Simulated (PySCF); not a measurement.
# C2H3Cl3GaN: what the fields show

The calculation's input:

```
{"job": {"kind": "uv", "xc": "CAM-B3LYP", "basis": "def2-SVPD", "ip": false, "nstates": 15}, "charge": 0, "multiplicity": 1}
Ga     0.060502     0.003387    -2.387417
N      0.060972    -0.003050    -0.321130
C      0.025376    -0.010269     0.828366
C     -0.028594    -0.018813     2.271132
H     -1.077346    -0.074867     2.597031
H      0.425318     0.902395     2.663046
H      0.518993    -0.890738     2.656154
Cl     2.174893     0.022702    -2.799417
Cl    -1.030782     1.823588    -2.748803
Cl    -1.004671    -1.831084    -2.754563
```

Run with:

```sh
OMP_NUM_THREADS=1 python probes_run.py task.json out
```

Geometry: PBE0-D3(BJ)/def2-SVP.

Level of theory: PySCF 2.14.0, CAM-B3LYP/def2-SVPD, SCF density, gas phase.

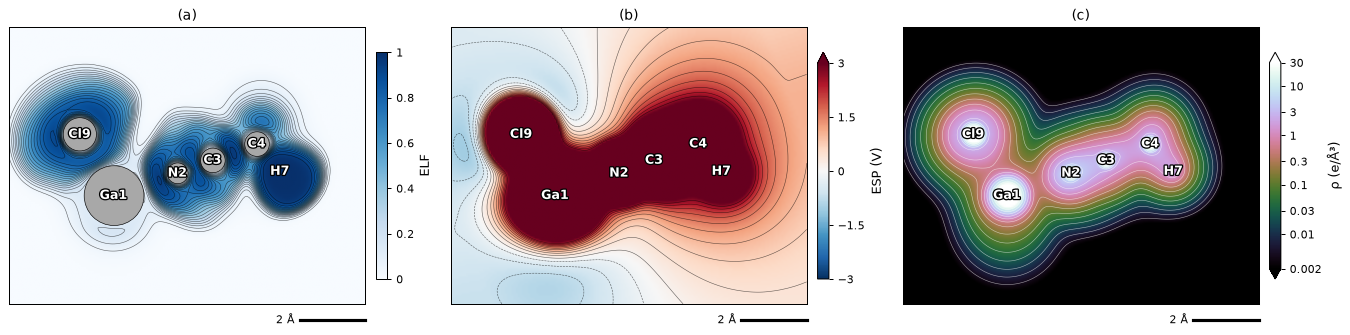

Figure 1. (a) ELF; (b) electrostatic potential; (c) electron density on the plane of atoms N2, Ga1 and Cl9. Grey discs cover the atomic cores in the ELF map.

What does the map show?

Answer. Atoms in the plane: Ga, N, C, H and Cl. C–N (1.15 Å): ρ is about 3.5 e/Å³ halfway; the ELF peaks at about 0.85 between the atoms; a multiple bond. C–C (1.44 Å): the density is about 1.8 e/Å³ at the midpoint; the ELF peaks at about 0.95 between the atoms; localised, covalent bonding. Ga–N (2.07 Å): ρ is about 0.48 e/Å³ halfway; the ELF peaks at about 0.95 in the valence shell of N, 0.6 Å from its nucleus, and is about 0.25 at the midpoint. Ga–Cl (2.15 Å): the density is about 0.68 e/Å³ at the midpoint; the ELF peaks at about 0.85 in the valence shell of Cl, 0.8 Å from its nucleus, and is about 0.60 at the midpoint. C–H (1.10 Å): ρ is about 1.9 e/Å³ halfway; the ELF climbs to about 1 towards the hydrogen, as it does in any bond to H: an ordinary covalent bond to hydrogen. The ELF also peaks beside Cl9, away from the bonds: lone-pair regions. In this plane, outside the dense part of the molecule, the potential is most negative (−1.1 V) near Cl9.

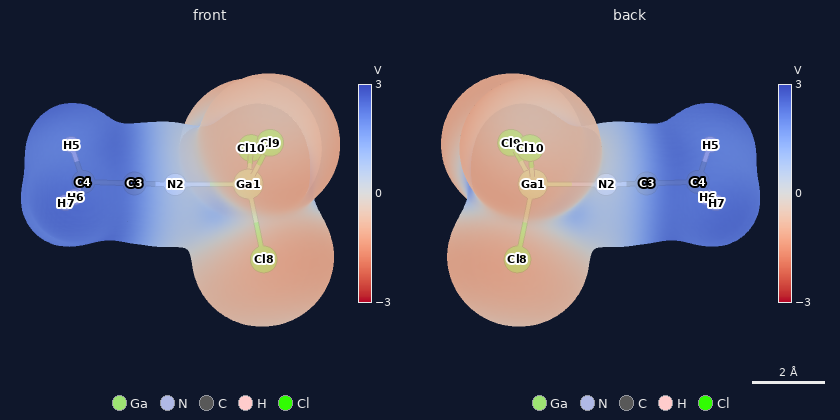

Figure 2. The molecular electrostatic potential painted on the density surface at 0.002 e/bohr³, seen from the front and from behind; the colour scale runs from red (negative) to blue (positive).

Where is the surface potential most negative and most positive?

Answer. The most negative region (about −1.1 V) lies over Cl8, Cl9 and Cl10, the most positive (about +2.4 V) over H5, H6 and H7.

How polar is the molecule by this calculation?

Answer. Its dipole moment is 9.70 D.

Time and hardware: the TDDFT CAM-B3LYP/def2-SVPD run behind this (10 atoms in its input) took 70 s of wall time on one thread of Arm Neoverse V1, with a peak memory of 1 GiB. The host was shared, so the time is rough.
